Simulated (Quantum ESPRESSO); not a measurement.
# Zone-centre vibrations of HfO₂

HfO₂ (space group P3̄m1, No. 164), a = 3.207 Å and c = 5.057 Å. The modes were computed with PBEsol in Quantum ESPRESSO (a plane-wave cutoff of 1143 eV and 9 × 9 × 4 k-points), at the computed lattice constants. Each line is drawn with a width of 8 cm⁻¹, chosen for the plot; the lines are those of transverse modes, and the longitudinal ones of polar modes lie higher.

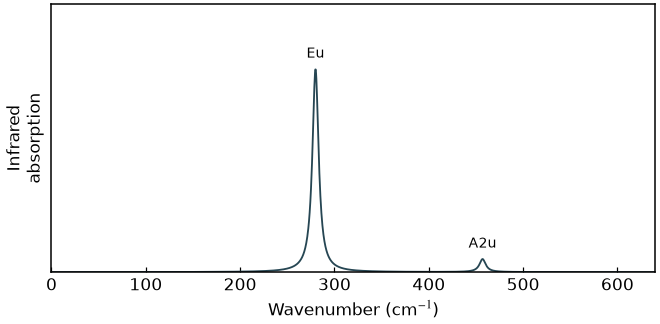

Of the 9 modes at the zone centre three are acoustic. The other 6 lie at four frequencies. In the infrared spectrum the Eu mode at 279.9 cm⁻¹ stands out.

| frequency (cm⁻¹) | modes | symmetry | infrared (strongest = 100) |
| --- | --- | --- | --- |
| 279.9 | 2 | Eu | 100 |
| 457.0 | 1 | A2u | 6.4 |
| 526.2 | 2 | Eg | 0 |
| 553.8 | 1 | A1g | 0 |

This is a hypothetical crystal: its structure was drawn up for calculations, not measured.

Wall times in the study that this comes from, which may hold more runs than are used here (PBEsol, HfO2, 3 atoms, k-mesh 9×9×4, cutoff 84 Ry), on shared hosts:

| program | run | hardware | wall time |
| --- | --- | --- | --- |
| Quantum ESPRESSO's pw.x | SCF | 4 MPI ranks of Arm Neoverse V2 | 13 s |
| Quantum ESPRESSO's ph.x | phonons by linear response | 4 MPI ranks of Arm Neoverse V2 | 4.7 min |
| Quantum ESPRESSO's dynmat.x | zone-centre modes, IR and Raman | 1 thread of Arm Neoverse V2 | 0.47 s |

Each time is that of one step. Some steps read the files of earlier runs, which need not all be listed here.

[This study's Quantum ESPRESSO runs used version 7.5.]
